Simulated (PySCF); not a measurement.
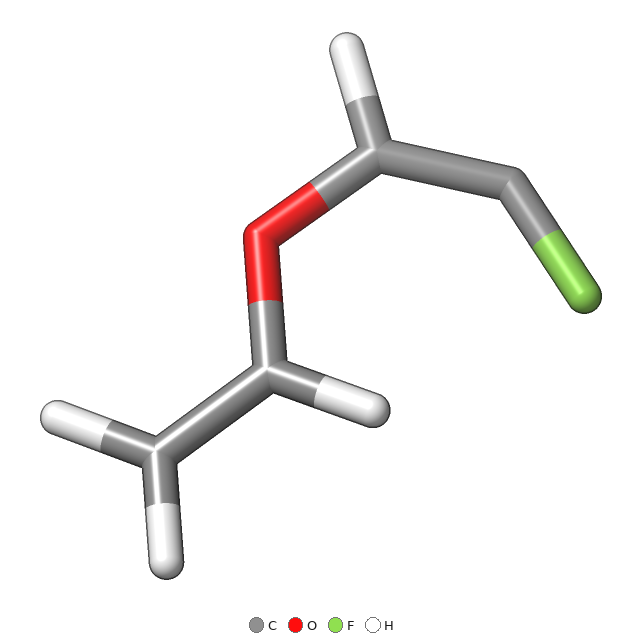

The species is neutral and a spin doublet. Computed geometry: GFN2-xTB optimisation. No frequency run is at hand to confirm it as a minimum. Level of theory: UKS B3LYP, pcH-1 on C F H O, non-relativistic (PySCF 2.14.0).

Q: Estimate the isotropic g value.

A: 2.00319.

Q: What is the ⟨S²⟩ of the determinant?

A: 0.760.

The PySCF run behind this (10 atoms in its input) needed 24 s of wall time on one thread of Intel Xeon at 2.6 GHz, with a peak memory of 0.65 GiB. The host was shared with other jobs.
